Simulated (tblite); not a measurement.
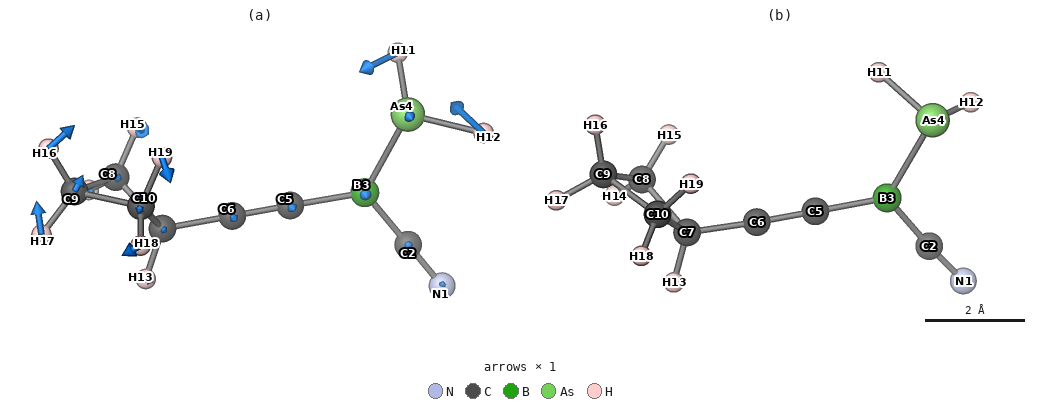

The structure of C₇H₉AsBN before (left) and after (right) a relaxation, at one scale. The blue arrows give the displacements, at their true length.

Style: ball-and-stick. Shown at a tilt.

Theory: tblite, GFN2-xTB geometry optimisation, gas phase. 

Describe what moved and what it gained.

H12 moves most after the best rigid fit: 1.47 Å. By element the largest moves are H 1.47 Å, C 0.39 Å, B 0.27 Å, As 0.24 Å, N 0.11 Å. Near-neighbour distances that change, for instance: As4–H12 1.583 → 1.501 Å, B3–C5 1.556 → 1.488 Å, As4–H11 1.559 → 1.505 Å, C7–C8 1.508 → 1.549 Å. Bond angles that change, for instance: H11–As4–H12 111.0° → 91.0°, B3–As4–H11 107.9° → 93.9°, B3–As4–H12 105.3° → 94.1°. Among other motions, torsion angles change about C7–C10 by about 20°. After 112 geometry steps the energy has fallen by 122.1 kJ/mol.

The GFN2-xTB geometry optimisation behind this (19 atoms in its input) took 1.8 s on one thread of Arm Neoverse N1, with a peak memory of 0.18 GiB. The host was shared with other jobs.
